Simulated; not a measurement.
# Bands of 2H-MoSe₂ monolayer along high-symmetry lines in an electric field

2H-MoSe₂ monolayer, a = 3.282 Å in the plane. Calculated with the PBE functional (a plane-wave cutoff of 420 eV and 18 × 18 × 1 k-points). The field stands at right angles to the layer. Each panel has its zero at its own valence-band top.

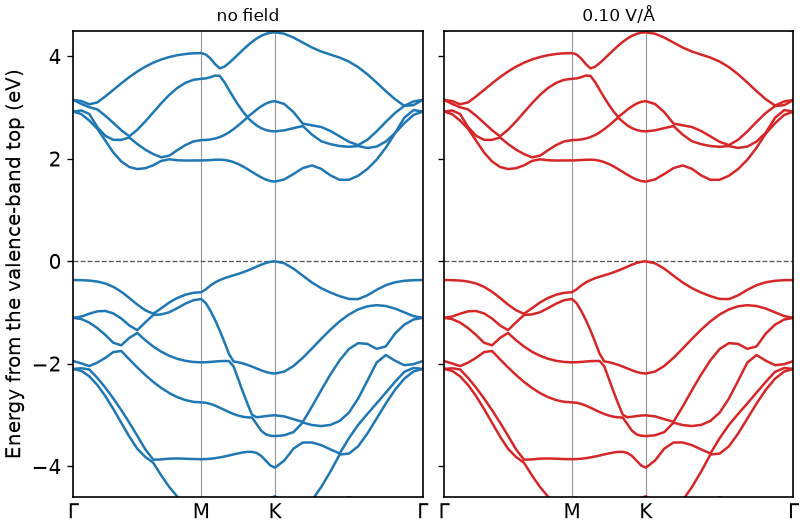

| field | gap on the path (eV) | smallest vertical gap (eV) | valence top | conduction bottom |
| --- | --- | --- | --- | --- |
| no field | 1.56 | 1.56 | K | K |
| 0.10 V/Å | 1.56 | 1.56 | K | K |

The gap on this path changes by less than 0.01 eV. Gaps from PBE tend to fall short of measured ones, often by a third or more. Spin–orbit coupling isn't included.

Measured cost of the runs behind these results (PBE-D3(BJ), MoSe2, 3 atoms, k-mesh 18×18×1, cutoff 420 eV), all on 2 threads of Intel Xeon Platinum 8375C at 2.90GHz (Ice Lake), shared host:

| run | wall time |
| --- | --- |
| SCF, bands and DOS | 14 s |
| SCF and bands | 12 s |
